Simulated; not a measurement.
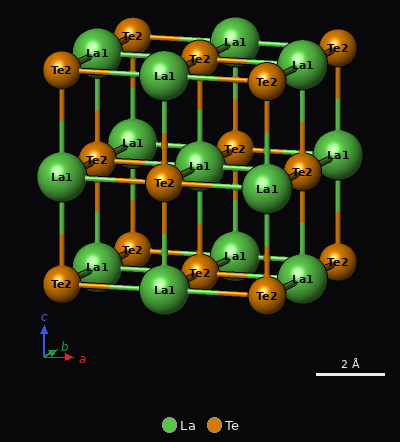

**Figure 1.** The structure (ball-and-stick view of the cell 4 times as large as that of the calculation, set on its symmetry axes, seen slightly off an axis; atoms are numbered from 1 in the order of the input).

# Run report: LaTe, density-of-states calculation

System: LaTe (Fm-3m, 2 atoms in the cell).
Method: DFT r2SCANh, scalar-relativistic, plane waves, PAW, no spin polarisation.

Figures and captions count atoms from 1; the log counts them from 0 in places.

### The input
```yaml
crystal:
  lattice:
    - [0.0, 3.2110005518, 3.2110005518]
    - [3.2110005518, 0.0, 3.2110005518]
    - [3.2110005518, 3.2110005518, 0.0]
  atoms:
    - { symbol: La, position: [0.5, 0.5, 0.5] }
    - { symbol: Te, position: [0.0, 0.0, 0.0] }
basis:
  ecutwfc: 500
  ecutrho_ratio: 4
kpoints:
  mp_grid: { grid: [6, 6, 6] }
hamiltonian:
  xc: r2scanh
scf:
  occupations: { method: gaussian, width: 0.05 }
  n_extra_bands: 9
output:
  forces: true
  stress: true
  eigenvalues: true
  populations: true
  hubbard: { sites: [{ species: La, l: f }] }
  dos: { projected: true, de: 0.02 }
```

Launch command:
```bash
dft run input.yaml --threads 4 --pin off --max-ram 6144MiB --backend cpu --events-out ev --progress --plain --runs-dir out
```

### The program's output
```
Warning: output.stress: scf.convergence.dr2_threshold = 1e-7 eV (the SCF's general default) is looser than the 2e-10 eV advised for a printed stress (1e-10 eV for each atom of the cell: 2). What an SCF threshold leaves in a stress goes as its square root, and in the free energy as the threshold itself, and one threshold admits the most on a small cell: of the crystals measured, under no hybrid functional and no lock of the moments, on runs that ended without the residual-converged pass, on stresses that held no estimate of that error, the worst erred by over 100 MPa in a component at 1e-7 eV an atom and by under 5 at 1e-10. Set scf.convergence.dr2_threshold to 2e-10 eV or tighter. The threshold is an SCF's pass mark: one that does not reach it within its budget of iterations ends unconverged, or closes short of it on a stop that the run arms, and scf.convergence.dr2_threshold's page says what that costs each kind of run
Warning: output.stress: scf.exx.energy_threshold = 1e-6 eV is looser than the 2e-8 eV advised for a stress under a hybrid functional (1e-8 eV for each atom of the cell: 2). Every SCF of the exchange loop can meet its threshold on dr2 while the loop round them stops early: no threshold on dr2 bounds what that leaves in the stress. Set scf.exx.energy_threshold to 2e-8 eV or tighter. The threshold is the loop's pass mark: a loop that does not reach it within its budget of cycles ends unconverged, and scf.exx.energy_threshold's page has the law
La: projections on atomic orbitals take those of the free atom [Kr 4d10] 4f0 5s2 5p6 5d1 6s2, of charge +0.00 (hamiltonian.pseudopotentials.projection_atoms); the dataset's partial waves leave at most 1.9e-5 of an orbital's norm unspanned inside its sphere
scf.n_extra_bands = 9 over 14 filled bands (N_el = 27.0): the run solves 23 bands
Engine: dft, aarch64-unknown-linux-gnu
Pseudopotentials: kind: paw
Pseudopotential: La, paw, valence charge 11, recommended cutoff 500 eV (meta_gga), La.paw
Pseudopotential: Te, paw, valence charge 16, recommended cutoff 500 eV (meta_gga), Te.paw
Functional definition: r2SCANh
  parameter a = 0.1
  parameter k0 = 0.174
  parameter k1 = 0.065
  parameter a1 = 4.9479
  exchange = (1 - a)*r2scan_x(k0 = k0, k1 = k1, a1 = a1) + a*exact_x
  correlation = r2scan_c
Crystal: 2 atoms, lattice volume = 66.214 Å³
Basis set: ecut = 500 eV, 1687 PW (Γ), exchange–correlation on 144×144×144 points (64 copies of the dense FFT grid, shifted against one another)
Bands: 23, of which v1, the nominal top of the filled ones, is band 14 counted from 1 (13 counted from 0)
Symmetry: 48 space group operations
Space group: Fm-3m (ITA 225), of the structure as read, at distance tolerance 4.0e-5 Å
k-points: 16 of 216
Non-local potential: La, projectors of the file, l = 0: 3, l = 1: 2, l = 2: 2, l = 3: 3
Non-local potential: Te, projectors of the file, l = 0: 2, l = 1: 2, l = 2: 2, l = 3: 2
PAW form: soft (Blöchl's): semilocal exchange-correlation on the pseudo side does not see the compensation charge
PAW frozen core: La, regenerated for the run's functional, and the local potential with it (the file was generated under x = pbe(κ = 0.804, μ = 0.2195149727645171), c = pbe(β = 0.06672455060314922))
PAW frozen core: Te, regenerated for the run's functional, and the local potential with it (the file was generated under x = pbe(κ = 0.804, μ = 0.2195149727645171), c = pbe(β = 0.06672455060314922))
PAW one-centre angular grid: La, 974 points (default); XC on 160 Gauss nodes
PAW one-centre angular grid: Te, 590 points (default); XC on 160 Gauss nodes
Initial density: superposition of atomic densities (neutral atoms: chi_scale 0, normalization atom), corrected by the library's trained network
Initial wavefunctions: pseudopotential atomic-orbital guess
Functional: x = r2scan, c = r2scan; τ floored in thin density (d = 2e-4 eV/Å³), warm-up for x = 0.9 r2scan + 0.1 exact, c = r2scan; τ floored in thin density (d = 2e-4 eV/Å³)
SCF iter   1: F=—  HF=-13263.146023 eV  |F-HF|=—  |Δ(HF+E_count)|=         —  Δρ=8.91e-3  dr2=7.28e-2  dr2_τ=3.67e-3  ethr=1.77e-3  ⟨swp⟩=5.4  Hψ=1592  notcnv=0
preconditioner: auto → none  [insulator: Δε(μ)=0.221 eV  Ē_g=7.575 eV  σ=0.050 eV  W_gap=0.75  n_scr=14 (ndim 8)  ℏωp=13.7 eV  f_vac=0.000  D(μ)=0.67/eV (n_scr^D=0)]
iter 2 solved again at ethr=1.26e-5 eV; its pass at ethr=2.70e-4 eV (dr2=3.40e-3 eV) is discarded
SCF iter   2: F=—  HF=-13263.177445 eV  |F-HF|=—  |Δ(HF+E_count)|=   3.14e-2  Δρ=2.13e-3  dr2=3.46e-3  dr2_τ=1.25e-3  ethr=1.26e-5  ⟨swp⟩=2.2  Hψ=1891  notcnv=0
SCF iter   3: F=—  HF=-13263.177073 eV  |F-HF|=—  |Δ(HF+E_count)|=   3.72e-4  Δρ=1.19e-3  dr2=4.49e-4  dr2_τ=2.33e-5  ethr=1.26e-5  ⟨swp⟩=4.1  Hψ=1013  notcnv=0
SCF iter   4: F=—  HF=-13263.177452 eV  |F-HF|=—  |Δ(HF+E_count)|=   3.79e-4  Δρ=3.42e-4  dr2=4.17e-5  dr2_τ=3.19e-6  ethr=1.66e-6  ⟨swp⟩=3.2  Hψ=827  notcnv=0
SCF iter   5: F=—  HF=-13263.177486 eV  |F-HF|=—  |Δ(HF+E_count)|=   3.36e-5  Δρ=5.99e-5  dr2=3.80e-6  dr2_τ=7.61e-8  ethr=1.54e-7  ⟨swp⟩=3.0  Hψ=645  notcnv=0
SCF iter   6: F=—  HF=-13263.177487 eV  |F-HF|=—  |Δ(HF+E_count)|=   7.08e-7  Δρ=1.97e-5  dr2=7.10e-7  dr2_τ=1.61e-8  ethr=1.41e-8  ⟨swp⟩=4.9  Hψ=866  notcnv=0
SCF iter   7: F=—  HF=-13263.177486 eV  |F-HF|=—  |Δ(HF+E_count)|=   1.20e-7  Δρ=1.33e-5  dr2=3.22e-7  dr2_τ=3.09e-9  ethr=2.63e-9  ⟨swp⟩=2.7  Hψ=601  notcnv=0
SCF iter   8: F=—  HF=-13263.177486 eV  |F-HF|=—  |Δ(HF+E_count)|=   6.90e-8  Δρ=2.44e-6  dr2=5.24e-9  dr2_τ=4.23e-10  ethr=1.19e-9  ⟨swp⟩=4.0  Hψ=729  notcnv=0
SCF iter   9: F=—  HF=-13263.177486 eV  |F-HF|=—  |Δ(HF+E_count)|=   1.60e-9  Δρ=9.33e-7  dr2=1.11e-9  dr2_τ=3.44e-11  ethr=1.94e-11  ⟨swp⟩=4.8  Hψ=898  notcnv=0
SCF iter  10: F=-13263.177486 eV  HF=-13263.177486 eV  |F-HF|=1.82e-12  |Δ(HF+E_count)|=  3.15e-10  Δρ=1.32e-7  dr2=2.03e-11  dr2_τ=3.42e-12  ethr=4.11e-12  ⟨swp⟩=4.2  Hψ=736  notcnv=0
SCF 1 converged in 10 iterations: F = -13263.177486 eV  dr2 = 2.03e-11
  greatest PAW one-centre occupation: 0.997 electrons in one spin orbital (limit 2), on the Te atom at site 1 (counted from 0), in its partial waves of l = 2
Initial density: handed on by an earlier stage of this run
Initial wavefunctions: those handed on with the density
Functional: x = 0.9 r2scan + 0.1 exact, c = r2scan; τ floored in thin density (d = 2e-4 eV/Å³)
Frozen-core exchange: fock
iter 1 solved again at ethr=3.24e-5 eV; its pass at ethr=1.00e-1 eV (dr2=8.75e-3 eV) is discarded
SCF iter   1: F=—  HF=-13263.164051 eV  |F-HF|=—  |Δ(HF+E_count)|=         —  Δρ=3.18e-3  dr2=1.28e-2  dr2_τ=1.37e-4  ethr=3.24e-5  ⟨swp⟩=6.4  Hψ=2081  notcnv=0
preconditioner: auto → none  [insulator: Δε(μ)=0.330 eV  Ē_g=8.360 eV  σ=0.050 eV  W_gap=0.75  n_scr=14 (ndim 8)  ℏωp=13.7 eV  f_vac=0.000  D(μ)=0.67/eV (n_scr^D=0)]
SCF iter   2: F=—  HF=-13263.158521 eV  |F-HF|=—  |Δ(HF+E_count)|=   5.53e-3  Δρ=7.79e-4  dr2=6.05e-4  dr2_τ=2.37e-4  ethr=3.24e-5  ⟨swp⟩=4.8  Hψ=1193  notcnv=0
SCF iter   3: F=—  HF=-13263.158396 eV  |F-HF|=—  |Δ(HF+E_count)|=   1.24e-4  Δρ=3.41e-4  dr2=8.76e-5  dr2_τ=9.59e-6  ethr=2.03e-6  ⟨swp⟩=3.8  Hψ=695  notcnv=0
SCF iter   4: F=—  HF=-13263.158416 eV  |F-HF|=—  |Δ(HF+E_count)|=   2.00e-5  Δρ=1.04e-4  dr2=5.99e-5  dr2_τ=5.83e-7  ethr=1.13e-7  ⟨swp⟩=4.2  Hψ=778  notcnv=0
SCF iter   5: F=—  HF=-13263.159603 eV  |F-HF|=—  |Δ(HF+E_count)|=   1.19e-3  Δρ=1.45e-4  dr2=2.43e-5  dr2_τ=1.30e-7  ethr=1.06e-8  ⟨swp⟩=5.6  Hψ=1501  notcnv=0
SCF iter   6: F=-13263.159594 eV  HF=-13263.159595 eV  |F-HF|=3.08e-8  |Δ(HF+E_count)|=   8.36e-6  Δρ=1.30e-5  dr2=4.84e-7  dr2_τ=1.05e-8  ethr=1.06e-8  ⟨swp⟩=4.5  Hψ=1048  notcnv=0
SCF 2 stopped early in 6 iterations: F = -13263.159594 eV  dr2 = 4.84e-7
hybrid outer 1: dexx = +1.247e-3 eV, tail = 1.95e-6 eV
Frozen-core exchange: fock
SCF iter   1: F=—  HF=-13263.159530 eV  |F-HF|=—  |Δ(HF+E_count)|=         —  Δρ=1.06e-5  dr2=8.17e-7  dr2_τ=9.85e-10  ethr=3.61e-8  ⟨swp⟩=6.8  Hψ=1146  notcnv=0
preconditioner: auto → none  [insulator: Δε(μ)=0.324 eV  Ē_g=8.174 eV  σ=0.050 eV  W_gap=0.75  n_scr=14 (ndim 8)  ℏωp=13.7 eV  f_vac=0.000  D(μ)=0.67/eV (n_scr^D=0)]
SCF iter   2: F=—  HF=-13263.159530 eV  |F-HF|=—  |Δ(HF+E_count)|=  9.80e-10  Δρ=3.15e-6  dr2=7.64e-7  dr2_τ=2.91e-10  ethr=2.04e-10  ⟨swp⟩=4.1  Hψ=794  notcnv=0
SCF iter   3: F=—  HF=-13263.159587 eV  |F-HF|=—  |Δ(HF+E_count)|=   5.67e-5  Δρ=3.71e-6  dr2=1.66e-8  dr2_τ=2.15e-10  ethr=1.09e-11  ⟨swp⟩=5.6  Hψ=1382  notcnv=0
SCF iter   4: F=-13263.159587 eV  HF=-13263.159587 eV  |F-HF|=2.55e-11  |Δ(HF+E_count)|=   5.78e-9  Δρ=5.37e-7  dr2=7.67e-10  dr2_τ=3.86e-12  ethr=1.09e-11  ⟨swp⟩=4.9  Hψ=990  notcnv=0
SCF 3 converged in 4 iterations: F = -13263.159587 eV  dr2 = 7.67e-10
  Residual-converged pass: ⟨swp⟩=2.8  Hψ=605  notcnv=0  max |occ|·‖R‖ = 2.4e-6 eV (tolerance 2.4e-6 eV)  dr2=7.68e-10  dr2_τ=4.09e-12  dr2_onsite=1.65e-11  max |Δocc| = 1.8e-24
```

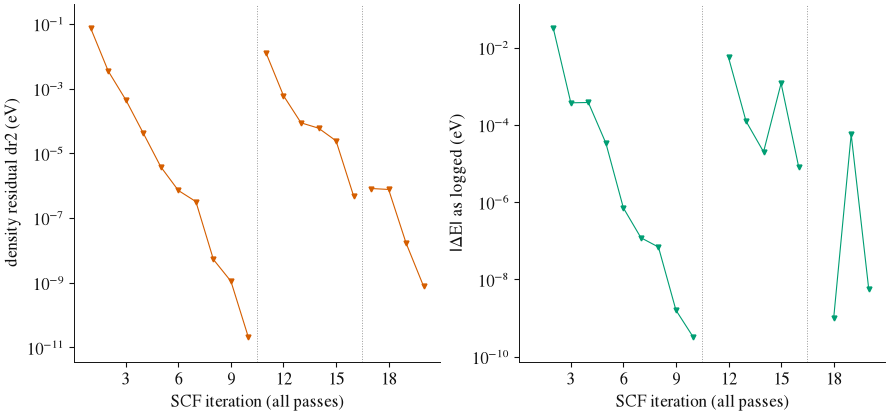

**Figure 2.** Convergence of the self-consistent field: density residual dr2 and size of the energy change against the SCF iteration. The run starts with a semilocal functional; after that each stretch between dotted lines is one SCF of the hybrid functional between two exact rebuilds of the exchange operator by the outer loop. Early passes are stopped at a loose threshold. The passes take 10, 6 and 4 iterations.

```
hybrid outer 2: dexx = +6.467e-8 eV, tail = 1.62e-9 eV, Δε = 9.79e-4 eV (about 3.42e-5 eV left of the loop's levels)
hybrid SCF converged: 2 outer / 10 inner (+10 warm-up), last move |dexx| = 6.47e-8 eV, tail = 1.62e-9 eV
Stability not checked: this state was not tested for a lower state beside it, because the functional holds exact exchange (a hybrid, or Hartree-Fock), whose exchange loop this test does not read (fock_operator; see scf.lower_state_search)
Free energy (F): -13263.159587 eV
Frozen-core exchange: fock
Harris-Foulkes:  -13263.159587 eV  (|F-HF|=2.55e-11)
Internal energy: -13263.158755 eV  (E = F + TS)
E sigma→0 (E₀):  -13263.159171 eV
Entropy (-TS):   -0.000832 eV (-0.416 meV/atom)
Fermi energy:    11.989993 eV
--- Per-component energies (eV) ---
  E_band       = -315.688333
  E_kinetic    = 373.653820
  E_local      = -1620.890944  (includes V_loc(G=0)·N_el)
  E_nonlocal   = -216.590884
  E_hartree    = 941.892404
  E_xc         = -226.637423
  E_vxc        = -247.518018  (∫ρ·V_xc dr)
  E_exx        = -31.269373  (= α·E_x^exact, valence–valence)
  E_paw        = -10115.630035  (= ΣΔE_a)
  E_vpaw       = -438.166332  (= ΣTr[D̂ρ^β])
  E_aug_tail   = -0.000037  (compensation charges beyond the density's cutoff)
  E_vtau       = 12.577913  (kinetic-family band-sum trace: ∫τ·v_τ [+ j·A + Jᵃ·Aᵃ] dr)
  E_ewald      = -2367.890320
  E_core_change = 0.204036  (= ΣΔE_core)
  E_smearing   = -0.000832  (= −TS)
  E_closure    = 0.000000  (closes the sum)
  Σ components = -13263.159587   (vs F -13263.159587, Δ=0.00e0)
--- Forces (eV/Å), atoms counted from 1 ---
  atom   1  La     0.00000000    -0.00000000     0.00000000
  atom   2  Te    -0.00000000     0.00000000    -0.00000000
  max |Σ_I F_I| component: 8.55e-30 eV/Å
--- Stress (GPa, compression-positive) ---
        1.740841      -0.000000       0.000000
       -0.000000       1.740841       0.000000
        0.000000       0.000000       1.740841
  P = ⅓ Tr σ = 1.7408 GPa (17.408 kbar)
--- Band table (eV; the first three rows and the last of 16) ---
  k-point 0: bands = ["-27.7965", "-27.7965", "-27.7707", "-27.7707", "-27.7707", "-24.1583", "-6.9711", "-6.9711", "-6.9711", "-1.8467", "8.9018", "8.9018", "8.9018", "11.7937", "11.7937", "11.7937", "12.6722", "12.6722", "13.7477", "14.1083", "14.3754", "14.3754", "14.3754"]
  k-point 1: bands = ["-27.7965", "-27.7965", "-27.7706", "-27.7705", "-27.7705", "-24.1515", "-7.1190", "-6.9731", "-6.9731", "-1.5469", "7.8334", "8.2801", "8.2801", "11.9661", "12.3062", "12.3062", "13.4696", "13.4696", "14.0188", "14.3797", "14.3842", "14.3842", "14.6445"]
  k-point 2: bands = ["-27.7966", "-27.7966", "-27.7704", "-27.7702", "-27.7702", "-24.1383", "-7.3843", "-6.9776", "-6.9776", "-0.9349", "6.3592", "7.4642", "7.4642", "12.5727", "13.2308", "13.2308", "14.1108", "14.1108", "14.2685", "14.3884", "14.3937", "14.3937", "14.7438"]
  k-point 15: bands = ["-27.7999", "-27.7961", "-27.7706", "-27.7698", "-27.7693", "-24.1172", "-7.2449", "-7.1482", "-7.1390", "-1.2251", "7.3379", "7.4403", "7.8153", "11.3753", "13.5274", "14.0843", "14.0975", "14.1480", "14.1705", "14.3197", "14.6394", "14.8725", "14.8962"]
--- Löwdin populations: 2 sites ---
  site symbol       q [e]
     0     La     10.8607
     1     Te     16.0746
  spilling = 0.002397 (of n_electrons = 27.000000)
--- Occupation matrices: 1 shell (Löwdin-built; ε = 2.00e-2, provisional) ---
  La0 f_4F: site group Oh (m-3m)
  La0 f_4F -      Tr n = 0.0872  λ = 0.007 0.008 0.008 0.008 0.018 0.018 0.018  [7× z3 0.14 (T1u 0.43) T1u(0.43)]
  Tr n, λ and their labels are of the run-group-symmetrised matrices; stabiliser: 96 of 96 elements of G0×{1,Θ} (closed), max defect 8.3e-17 at τ = 4.2e-3
```

### File populations.tsv
```
# site	symbol	l	j	q
# orbitals = lowdin
# n_electrons = 27.000000
# spilling = 0.002397
# projection_atom_La: [Kr 4d10] 4f0 5s2 5p6 5d1 6s2
0	La	0_5S	-	1.968043
0	La	0_6S	-	0.418879
0	La	1_5P	-	5.982792
0	La	2_5D	-	2.316662
0	La	3_4F	-	0.174314
1	Te	0_5S	-	1.613335
1	Te	1_5P	-	4.465751
1	Te	2_4D	-	9.995497
```

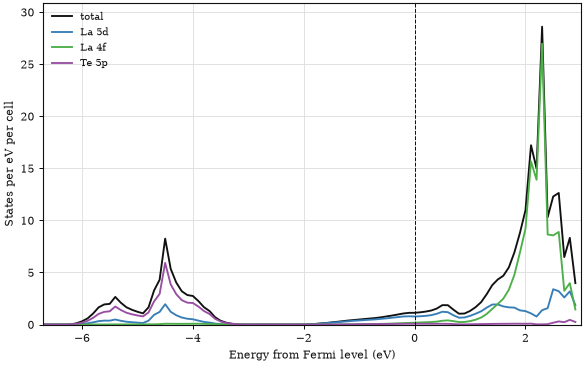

**Figure 3.** Density of states (projected on Löwdin-orthogonalised atomic shells), with energies from the Fermi level. There are states at the Fermi level: a metal at this level of theory.

### Summary

```csv
quantity,value
outcome,converged
space group (tolerance 0.01 Å),Fm-3m (225)
electrons treated,27
free energy,−13263.1596 eV
Fermi energy,11.990 eV
gap on the k-point mesh,none (metallic)
pressure,1.74 GPa
largest force (length of the vector),under 0.001 eV/Å
hardware,"4 threads of Arm Neoverse N1, 24 GiB of memory available, shared host"
wall time,54 s (CPU time 3.3 min)
peak memory,2.9 GiB
```

Warnings of the run: the exchange loop's threshold is looser than advised for the stress; the SCF threshold is looser than advised for the printed stress.
